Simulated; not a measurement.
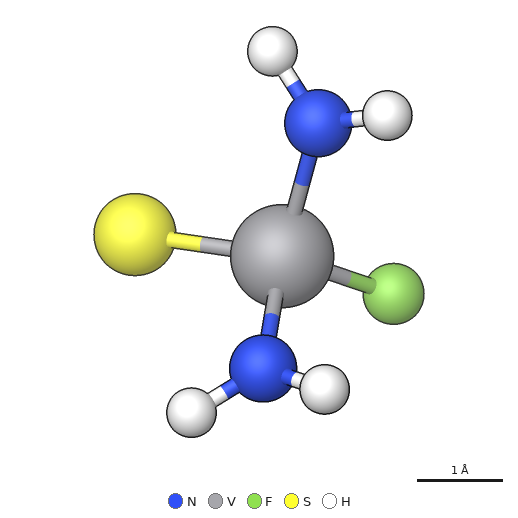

Ball-and-stick drawing of a structure. Every bond is drawn as one stick, whatever its order.

The species is neutral and a spin singlet. The geometry was computed by an optimisation with PBE0-D4/def2-TZVP.

Which formula does it have?

Answer. FH4N2SV, 9 atoms: 1 fluorine, 4 hydrogen, 2 nitrogen, 1 sulfur and 1 vanadium.

How many atoms are distinct by symmetry?

Answer. 6: 2 N, 1 V, 1 F, 1 S, 2 H, 2 H.

More results for the same structure follow; atom numbers are the same in all pictures, views and colours differ.

**Vibrations**

Harmonic vibrations computed with RKS PBE0-D4/def2-TZVP at a stationary point of the same level.

How many vibrational modes are there, and where do they lie?

Answer. 21 modes: 87, 186, 206, 219, 238, 239, 368, 401, 462, 566, 588, 652, 759, 763, 773, 1517, 1523, 3560, 3563, 3684, 3684 cm⁻¹.

**Levels of theory compared**

Program: an electronic-structure code.

At this fixed geometry, give HOMO–LUMO gap (eV), dipole (D) at these levels: B3LYP-D4/def2-TZVPP; PBE-D4/def2-TZVPP; r2SCAN-D4/def2-TZVPP; ωB97M-V/def2-TZVPP.

```json
{"level": "B3LYP-D4/def2-TZVPP", "HOMO–LUMO gap (eV)": "4.64", "dipole (D)": "3.73"}
{"level": "PBE-D4/def2-TZVPP", "HOMO–LUMO gap (eV)": "2.97", "dipole (D)": "3.72"}
{"level": "r2SCAN-D4/def2-TZVPP", "HOMO–LUMO gap (eV)": "3.25", "dipole (D)": "3.82"}
{"level": "ωB97M-V/def2-TZVPP", "HOMO–LUMO gap (eV)": "9.50", "dipole (D)": "3.70"}
```

**Charges**

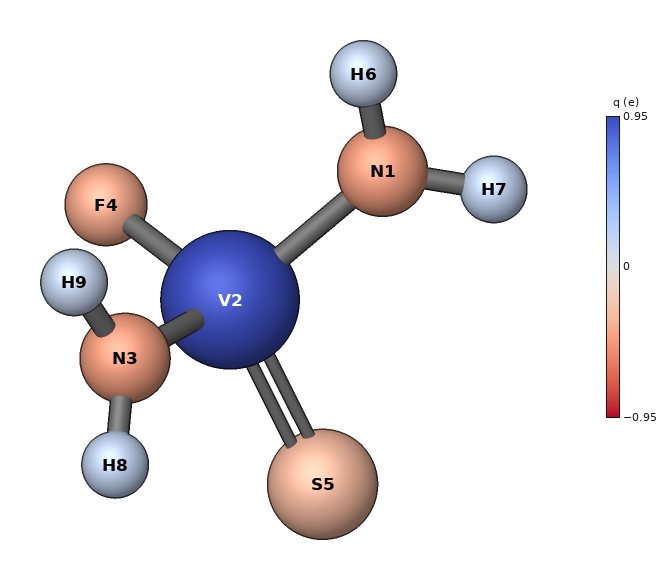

Atoms are coloured by their Mulliken charges. Level of theory: RKS B3LYP-D4/def2-TZVPP.

List the Mulliken charges.

```json
{"atom": "N1", "value (e)": "−0.44"}
{"atom": "V2", "value (e)": "0.93"}
{"atom": "N3", "value (e)": "−0.44"}
{"atom": "F4", "value (e)": "−0.38"}
{"atom": "S5", "value (e)": "−0.29"}
{"atom": "H6", "value (e)": "0.14"}
{"atom": "H7", "value (e)": "0.17"}
{"atom": "H8", "value (e)": "0.17"}
{"atom": "H9", "value (e)": "0.14"}
```

Mulliken values depend strongly on the basis set and can even reverse the polarity of a bond.

Wall times with 9 atoms in the input: PBE-D4/def2-TZVPP single point, 1.4 s; r2SCAN-D4/def2-TZVPP single point, 2.4 s; B3LYP-D4/def2-TZVPP single point, 2.6 s; wB97M-V/def2-TZVPP single point, 6 s; PBE0-D4/def2-TZVP relaxation, 11 s; PBE0-D4/def2-TZVP vibrational analysis, 61 s. They ran on 4 threads (processor not recorded). This isn't a like-for-like benchmark. The program was a development build.
